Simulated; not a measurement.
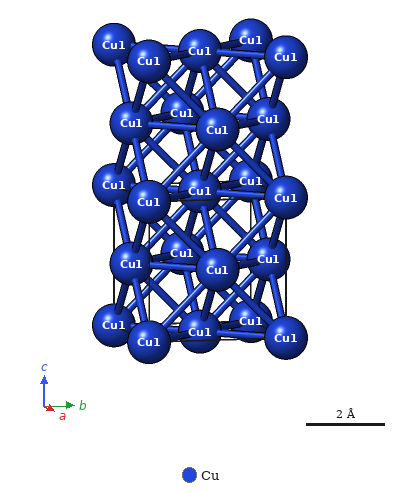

Fig. 1: The input geometry (ball-and-stick view of the cell 4 times as large as that of the calculation, set on its symmetry axes, repeated 1 × 1 × 2, seen slightly off an axis; atoms are numbered from 1 in the order of the input). Near neighbours in the crystal (not all of them lie inside the picture): Cu has 12 Cu at 2.57 Å.

**Run report: Cu, geometry relaxation**

The run: geometry relaxation of Cu (Fm-3m, 1 atom in the cell). Method and program: DFT, PBE, PAW with the program's default frozen-core files, scalar-relativistic, no spin polarisation.

The structure was built on a prototype by a generator; it need not be a known phase. It belongs to a series of runs on one base structure; here: cell relaxed at zero pressure. Figures and captions count atoms from 1; the log counts them from 0 in places.

## The input
```yaml
crystal:
  lattice:
    - [0.0, 1.8145933008, 1.8145933008]
    - [1.8145933008, 0.0, 1.8145933008]
    - [1.8145933008, 1.8145933008, 0.0]
  atoms:
    - { symbol: Cu, position: [0.0, 0.0, 0.0] }
kpoints:
  mp_grid: { grid: [18, 18, 18] }
scf:
  occupations: { method: fermi_dirac, width: 0.05 }
hamiltonian:
  xc: pbe
  pseudopotentials: { kind: paw }
output:
  forces: true
  stress: true
relax:
  f_tol: 0.005
  max_steps: 40
  cell: {}
```

Machine: 1 thread of Arm Neoverse V2, 112 GiB of memory available, shared host.

Run as:
```bash
dft run input.yaml --threads 1 --pin off --max-ram 2048MiB --backend cpu --events-out ev --progress --plain --runs-dir out
```

## Output
```
Engine: dft, aarch64-unknown-linux-gnu
Pseudopotentials: kind: paw
Pseudopotential: Cu, paw, valence charge 19, recommended cutoff 420 eV (normal), Cu.paw
Functional definition: PBE
  parameter kappa = 0.804
  parameter beta = 0.06672455060314922
  exchange = pbe_x(kappa = kappa, mu = beta*pi^2/3)
  correlation = pbe_c(beta = beta)
Crystal: 1 atoms, lattice volume = 11.950 Å³
Basis set: ecut = 420 eV, 259 PW (Γ), exchange–correlation on 36×36×36 points (8 copies of the dense FFT grid, shifted against one another)
Bands: 14, of which v1, the nominal top of the filled ones, is band 10 counted from 1 (9 counted from 0)
Symmetry: 48 space group operations
Space group: Fm-3m (ITA 225), of the structure as read, at distance tolerance 2.3e-5 Å
k-points: 195 of 5832
Non-local potential: Cu, projectors of the file, l = 0: 3, l = 1: 2, l = 2: 3, l = 3: 1
PAW form: soft (Blöchl's): semilocal exchange-correlation on the pseudo side does not see the compensation charge
PAW one-centre angular grid: Cu, 590 points (default); XC on 64 Gauss nodes
Initial density: superposition of atomic densities (neutral atoms: chi_scale 0, normalization atom), corrected by the library's trained network
Initial wavefunctions: pseudopotential atomic-orbital guess
Functional: x = pbe(κ = 0.804, μ = 0.2195149727645171), c = pbe(β = 0.06672455060314922)
SCF iter   1: F=—  HF=-6625.175717 eV  |F-HF|=—  |Δ(HF+E_count)|=         —  Δρ=1.17e-3  dr2=8.20e-5  ethr=1.77e-3  ⟨swp⟩=5.7  Hψ=13800  notcnv=0
preconditioner: auto → none  [metal: Δε(μ)=0.059 eV  Ē_g=16.892 eV  σ=0.050 eV  W_gap=0.27  n_scr=0 (ndim 8)  ℏωp=35.6 eV  f_vac=0.000  D(μ)=0.31/eV (n_scr^D=0)]
SCF iter   2: F=—  HF=-6625.175829 eV  |F-HF|=—  |Δ(HF+E_count)|=   1.12e-4  Δρ=3.78e-4  dr2=5.01e-6  ethr=4.32e-7  ⟨swp⟩=2.4  Hψ=6327  notcnv=0
SCF iter   3: F=—  HF=-6625.175842 eV  |F-HF|=—  |Δ(HF+E_count)|=   1.27e-5  Δρ=1.26e-4  dr2=6.72e-7  ethr=2.64e-8  ⟨swp⟩=2.4  Hψ=3582  notcnv=0
iter 4 did not close the SCF: its close was put off for the readings that it lacked (scf_convergence_deferred on its scf_iter line)
SCF iter   4: F=-6625.175843 eV  HF=-6625.175843 eV  |F-HF|=3.15e-9  |Δ(HF+E_count)|=   1.25e-6  Δρ=9.83e-6  dr2=3.39e-9  ethr=3.54e-9  ⟨swp⟩=2.1  Hψ=3567  notcnv=0
iter 5 did not close the SCF: its close was put off for the readings that it lacked (scf_convergence_deferred on its scf_iter line)
SCF iter   5: F=-6625.175843 eV  HF=-6625.175843 eV  |F-HF|=2.11e-10  |Δ(HF+E_count)|=   4.42e-9  Δρ=1.96e-6  dr2=8.90e-11  ethr=1.79e-11  ⟨swp⟩=2.0  Hψ=4441  notcnv=0
SCF iter   6: F=-6625.175843 eV  HF=-6625.175843 eV  |F-HF|=9.09e-13  |Δ(HF+E_count)|=  2.63e-10  Δρ=5.96e-8  dr2=1.31e-13  ethr=1.00e-12  ⟨swp⟩=1.3  Hψ=7215  notcnv=0
SCF 1 converged in 6 iterations: F = -6625.175843 eV  dr2 = 1.31e-13
  greatest PAW one-centre occupation: 1.000 electrons in one spin orbital (limit 2), on the Cu atom at site 0 (counted from 0), in its partial waves of l = 0
relax step   1: F+E_penalty+E_count = -6625.17584287 eV  Δ(F+E_penalty+E_count) = +0.000e0 eV  max|allowed force component| = 0.000e0 eV/Å  Δτ_max = 0.0000 Å  P = +0.163 GPa  Ω = 11.950 Å³  (6 SCF iters, dr2 threshold 1.00e-7 eV, accepted)
Crystal: 1 atoms, lattice volume = 11.957 Å³
Initial density: handed on by an earlier stage of this run
Initial wavefunctions: those handed on with the density
iter 1 solved again at ethr=2.00e-8 eV; its pass at ethr=3.10e-3 eV (dr2=3.80e-6 eV) is discarded
SCF iter   1: F=—  HF=-6625.175845 eV  |F-HF|=—  |Δ(HF+E_count)|=         —  Δρ=2.24e-4  dr2=3.83e-6  ethr=2.00e-8  ⟨swp⟩=1.7  Hψ=16493  notcnv=0
preconditioner: auto → none  [metal: Δε(μ)=0.059 eV  Ē_g=16.881 eV  σ=0.050 eV  W_gap=0.27  n_scr=0 (ndim 8)  ℏωp=35.6 eV  f_vac=0.000  D(μ)=0.31/eV (n_scr^D=0)]
SCF iter   2: F=—  HF=-6625.175843 eV  |F-HF|=—  |Δ(HF+E_count)|=   1.64e-6  Δρ=1.73e-5  dr2=2.38e-8  ethr=2.00e-8  ⟨swp⟩=2.2  Hψ=3737  notcnv=0
iter 3 did not close the SCF: its close was put off for the readings that it lacked (scf_convergence_deferred on its scf_iter line)
SCF iter   3: F=-6625.175843 eV  HF=-6625.175843 eV  |F-HF|=9.25e-9  |Δ(HF+E_count)|=   2.93e-8  Δρ=1.22e-5  dr2=1.49e-8  ethr=1.25e-10  ⟨swp⟩=2.4  Hψ=4433  notcnv=0
iter 4 did not close the SCF: its close was put off for the readings that it lacked (scf_convergence_deferred on its scf_iter line)
SCF iter   4: F=-6625.175843 eV  HF=-6625.175843 eV  |F-HF|=1.20e-10  |Δ(HF+E_count)|=   3.85e-9  Δρ=1.34e-6  dr2=5.43e-11  ethr=7.87e-11  ⟨swp⟩=2.1  Hψ=3805  notcnv=0
iter 5 did not close the SCF: its close was put off for the readings that it lacked (scf_convergence_deferred on its scf_iter line)
SCF iter   5: F=-6625.175843 eV  HF=-6625.175843 eV  |F-HF|=1.82e-12  |Δ(HF+E_count)|=  1.67e-10  Δρ=4.89e-8  dr2=2.38e-13  ethr=1.00e-12  ⟨swp⟩=2.3  Hψ=4522  notcnv=0
SCF iter   6: F=-6625.175843 eV  HF=-6625.175843 eV  |F-HF|=1.82e-12  |Δ(HF+E_count)|=    0.00e0  Δρ=5.63e-9  dr2=2.03e-15  ethr=1.00e-12  ⟨swp⟩=1.0  Hψ=6270  notcnv=0
SCF 2 converged in 6 iterations: F = -6625.175843 eV  dr2 = 2.03e-15
relax step   2: F+E_penalty+E_count = -6625.17584288 eV  Δ(F+E_penalty+E_count) = -1.338e-8 eV  max|allowed force component| = 0.000e0 eV/Å  Δτ_max = 0.0000 Å  P = +0.081 GPa  Ω = 11.957 Å³  energy of the carried Pulay correction = -5.360e-6 eV  (6 SCF iters, dr2 threshold 6.68e-8 eV, accepted)
Crystal: 1 atoms, lattice volume = 11.964 Å³
iter 1 solved again at ethr=1.95e-8 eV; its pass at ethr=3.10e-3 eV (dr2=3.71e-6 eV) is discarded
SCF iter   1: F=—  HF=-6625.175841 eV  |F-HF|=—  |Δ(HF+E_count)|=         —  Δρ=2.21e-4  dr2=3.74e-6  ethr=1.95e-8  ⟨swp⟩=1.7  Hψ=16507  notcnv=0
preconditioner: auto → none  [metal: Δε(μ)=0.059 eV  Ē_g=16.875 eV  σ=0.050 eV  W_gap=0.27  n_scr=0 (ndim 8)  ℏωp=35.6 eV  f_vac=0.000  D(μ)=0.31/eV (n_scr^D=0)]
SCF iter   2: F=—  HF=-6625.175839 eV  |F-HF|=—  |Δ(HF+E_count)|=   1.62e-6  Δρ=1.70e-5  dr2=2.31e-8  ethr=1.95e-8  ⟨swp⟩=2.2  Hψ=3733  notcnv=0
iter 3 did not close the SCF: its close was put off for the readings that it lacked (scf_convergence_deferred on its scf_iter line)
SCF iter   3: F=-6625.175839 eV  HF=-6625.175839 eV  |F-HF|=8.98e-9  |Δ(HF+E_count)|=   2.84e-8  Δρ=1.20e-5  dr2=1.45e-8  ethr=1.21e-10  ⟨swp⟩=2.4  Hψ=4422  notcnv=0
iter 4 did not close the SCF: its close was put off for the readings that it lacked (scf_convergence_deferred on its scf_iter line)
SCF iter   4: F=-6625.175839 eV  HF=-6625.175839 eV  |F-HF|=1.15e-10  |Δ(HF+E_count)|=   3.73e-9  Δρ=1.32e-6  dr2=5.29e-11  ethr=7.65e-11  ⟨swp⟩=2.1  Hψ=3811  notcnv=0
iter 5 did not close the SCF: its close was put off for the readings that it lacked (scf_convergence_deferred on its scf_iter line)
SCF iter   5: F=-6625.175839 eV  HF=-6625.175839 eV  |F-HF|=1.82e-12  |Δ(HF+E_count)|=  1.55e-10  Δρ=4.74e-8  dr2=2.22e-13  ethr=1.00e-12  ⟨swp⟩=2.2  Hψ=4549  notcnv=0
SCF iter   6: F=-6625.175839 eV  HF=-6625.175839 eV  |F-HF|=9.09e-13  |Δ(HF+E_count)|=  9.09e-13  Δρ=5.49e-9  dr2=1.97e-15  ethr=1.00e-12  ⟨swp⟩=1.1  Hψ=6286  notcnv=0
SCF 3 converged in 6 iterations: F = -6625.175839 eV  dr2 = 1.97e-15
relax step   3: F+E_penalty+E_count = -6625.17583935 eV  Δ(F+E_penalty+E_count) = +3.528e-6 eV  max|allowed force component| = 0.000e0 eV/Å  Δτ_max = 0.0000 Å  P = +0.000 GPa  Ω = 11.964 Å³  energy of the carried Pulay correction = -1.065e-5 eV  (6 SCF iters, dr2 threshold 1.65e-8 eV, accepted)
Initial wavefunctions: pseudopotential atomic-orbital guess (no wavefunctions were taken with the density)
iter 1 solved again at ethr=6.01e-11 eV; its pass at ethr=3.10e-3 eV (dr2=1.14e-8 eV) is discarded
SCF iter   1: F=—  HF=-6625.175853 eV  |F-HF|=—  |Δ(HF+E_count)|=         —  Δρ=3.47e-6  dr2=2.10e-10  ethr=6.01e-11  ⟨swp⟩=4.3  Hψ=24254  notcnv=0
preconditioner: auto → none  [metal: Δε(μ)=0.059 eV  Ē_g=16.873 eV  σ=0.050 eV  W_gap=0.27  n_scr=0 (ndim 8)  ℏωp=35.6 eV  f_vac=0.000  D(μ)=0.31/eV (n_scr^D=0)]
SCF iter   2: F=—  HF=-6625.175852 eV  |F-HF|=—  |Δ(HF+E_count)|=   8.48e-7  Δρ=2.09e-6  dr2=2.00e-10  ethr=1.10e-12  ⟨swp⟩=2.0  Hψ=4536  notcnv=0
SCF iter   3: F=—  HF=-6625.175852 eV  |F-HF|=—  |Δ(HF+E_count)|=  9.28e-11  Δρ=7.22e-7  dr2=2.53e-11  ethr=1.05e-12  ⟨swp⟩=1.7  Hψ=2967  notcnv=0
iter 4 did not close the SCF: its close was put off for the readings that it lacked (scf_convergence_deferred on its scf_iter line)
SCF iter   4: F=-6625.175852 eV  HF=-6625.175852 eV  |F-HF|=0.00e0  |Δ(HF+E_count)|=  5.46e-12  Δρ=1.10e-7  dr2=3.12e-13  ethr=1.00e-12  ⟨swp⟩=1.0  Hψ=2730  notcnv=0
iter 5 did not close the SCF: its close was put off for the readings that it lacked (scf_convergence_deferred on its scf_iter line)
SCF iter   5: F=-6625.175852 eV  HF=-6625.175852 eV  |F-HF|=0.00e0  |Δ(HF+E_count)|=  9.09e-13  Δρ=3.02e-8  dr2=6.95e-14  ethr=1.00e-12  ⟨swp⟩=1.0  Hψ=2730  notcnv=0
iter 6 did not close the SCF: its close was put off for the readings that it lacked (scf_convergence_deferred on its scf_iter line)
SCF iter   6: F=-6625.175852 eV  HF=-6625.175852 eV  |F-HF|=0.00e0  |Δ(HF+E_count)|=  9.09e-13  Δρ=2.95e-9  dr2=6.88e-16  ethr=1.00e-12  ⟨swp⟩=1.0  Hψ=2730  notcnv=0
iter 7 did not close the SCF: its close was put off for the readings that it lacked (scf_convergence_deferred on its scf_iter line)
SCF iter   7: F=-6625.175852 eV  HF=-6625.175852 eV  |F-HF|=1.82e-12  |Δ(HF+E_count)|=  1.82e-12  Δρ=5.95e-10  dr2=2.74e-17  ethr=1.00e-12  ⟨swp⟩=1.0  Hψ=2730  notcnv=0
SCF iter   8: F=-6625.175852 eV  HF=-6625.175852 eV  |F-HF|=9.09e-13  |Δ(HF+E_count)|=  9.09e-13  Δρ=1.99e-11  dr2=3.09e-20  ethr=1.00e-12  ⟨swp⟩=1.5  Hψ=6532  notcnv=0
SCF 4 converged in 8 iterations: F = -6625.175852 eV  dr2 = 3.09e-20
relax step   4: F+E_penalty+E_count = -6625.17585226 eV  Δ(F+E_penalty+E_count) = -1.291e-5 eV  max|allowed force component| = 0.000e0 eV/Å  Δτ_max = 0.0000 Å  P = -0.002 GPa  Ω = 11.964 Å³  stress off target by 1.72e-3 GPa  SCF on the basis re-selected at this cell (its energy is not comparable with the rows above)  (8 SCF iters)
```

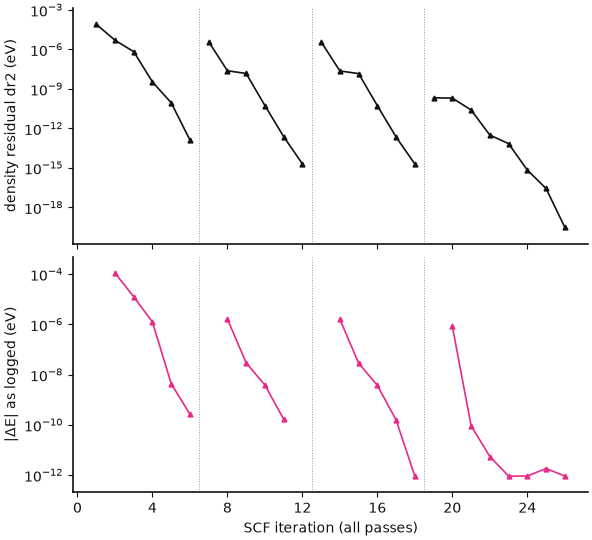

Fig. 2: Convergence of the self-consistent field: density residual dr2 and size of the energy change against the SCF iteration. The dotted lines part the SCF passes of the relaxation: geometry steps, rejected trials and re-solves on a re-selected basis. The passes take 6, 6, 6 and 8 iterations.

```
basis re-selected at this cell: Δ(F+E_penalty+E_count) = -1.291e-5 eV, ΔP = -0.002 GPa vs the last step (what re-selecting the basis moved, of the pressure what is left beyond the Pulay correction that the steps carried, after the strain that the cell walked since its last selection, with what the two solves' SCF thresholds leave and, on support functions, any second-order correction that the steps lacked; it is no measure of the basis error at this ecutwfc). This SCF's stress stands 1.72e-3 GPa from its target on what of the cell is left free (relax.cell.stress_tol is 5.00e-2 GPa) and its largest allowed force component is 0.00e0 eV/Å (relax.f_tol is 5.00e-3 eV/Å): within both
SCF converged after 8 iterations
Free energy (F): -6625.175852 eV
Harris-Foulkes:  -6625.175852 eV  (|F-HF|=9.09e-13)
Internal energy: -6625.173260 eV  (E = F + TS)
E sigma→0 (E₀):  -6625.174556 eV
Entropy (-TS):   -0.002592 eV (-2.592 meV/atom)
Fermi energy:    16.473253 eV
--- Per-component energies (eV) ---
  E_band       = -363.833465
  E_kinetic    = 299.804212
  E_local      = -4074.279558  (includes V_loc(G=0)·N_el)
  E_nonlocal   = 389.959791
  E_hartree    = 1794.120827
  E_xc         = -89.474910
  E_vxc        = -115.459754  (∫ρ·V_xc dr)
  E_paw        = -1663.016741  (= ΣΔE_a)
  E_vpaw       = -452.100055  (= ΣTr[D̂ρ^β])
  E_aug_tail   = 0.000246  (compensation charges beyond the density's cutoff)
  E_ewald      = -3282.287127
  E_smearing   = -0.002592  (= −TS)
  E_closure    = -0.000000  (closes the sum)
  Σ components = -6625.175852   (vs F -6625.175852, Δ=0.00e0)
--- Forces (eV/Å), atoms counted from 1 ---
  atom   1  Cu    -0.00000000     0.00000000     0.00000000
  max |Σ_I F_I| component: 8.22e-32 eV/Å
--- Stress (GPa, compression-positive) ---
       -0.001723      -0.000000       0.000000
       -0.000000      -0.001723      -0.000000
        0.000000      -0.000000      -0.001723
  P = ⅓ Tr σ = -0.0017 GPa (-0.017 kbar)
--- Relaxed structure (3 steps of the walk, 3 accepted, 1 SCFs on fresh bases) ---
  F+E_penalty+E_count = -6625.17585226 eV   max|allowed force component| = 0.000e0 eV/Å   (the final SCF, on the basis selected at the relaxed cell)
  cell:  # Å, volume = 11.9640 Å³
    - [2.0326752689822744e-34, 1.8153012902410677, 1.8153012902410677]
    - [1.8153012902410677, 5.612870754986549e-35, 1.8153012902410677]
    - [1.8153012902410677, 1.8153012902410677, 1.5748879379018109e-34]
  atoms:
    - { symbol: Cu, position: [0.0, 0.0, 0.0] }
```

## Trajectory as extended XYZ (Å, eV, eV/Å), 4 frames, from step=1 to step=4
```
1
Lattice="0.0000 1.8146 1.8146 1.8146 0.0000 1.8146 1.8146 1.8146 0.0000" Properties=species:S:1:pos:R:3:forces:R:3 step=1 energy=-6625.17584 pressure_GPa=0.16
Cu    0.0000    0.0000    0.0000    0.0000   0.0000   0.0000
1
Lattice="0.0000 1.8150 1.8150 1.8150 0.0000 1.8150 1.8150 1.8150 0.0000" Properties=species:S:1:pos:R:3:forces:R:3 step=2 energy=-6625.17584 pressure_GPa=0.08
Cu    0.0000    0.0000    0.0000    0.0000   0.0000   0.0000
1
Lattice="0.0000 1.8153 1.8153 1.8153 0.0000 1.8153 1.8153 1.8153 0.0000" Properties=species:S:1:pos:R:3:forces:R:3 step=3 energy=-6625.17584 pressure_GPa=0.00
Cu    0.0000    0.0000    0.0000    0.0000   0.0000   0.0000
1
Lattice="0.0000 1.8153 1.8153 1.8153 0.0000 1.8153 1.8153 1.8153 0.0000" Properties=species:S:1:pos:R:3:forces:R:3 step=4 energy=-6625.17585 pressure_GPa=-0.00
Cu    0.0000    0.0000    0.0000    0.0000   0.0000   0.0000
```

## Results in brief

- outcome: converged
- space group (tolerance 0.01 Å): Fm-3m (225)
- electrons treated: 19
- free energy: −6625.1759 eV
- Fermi energy: 16.473 eV
- pressure: 0.00 GPa
- final volume: 11.96 Å³
- largest force (length of the vector) at the end: under 0.001 eV/Å
- final cell: a = 2.567 Å, b = 2.567 Å, c = 2.567 Å, α = 60.00°, β = 60.00°, γ = 60.00°
- wall time: 6.3 s
- peak memory: 0.3 GiB
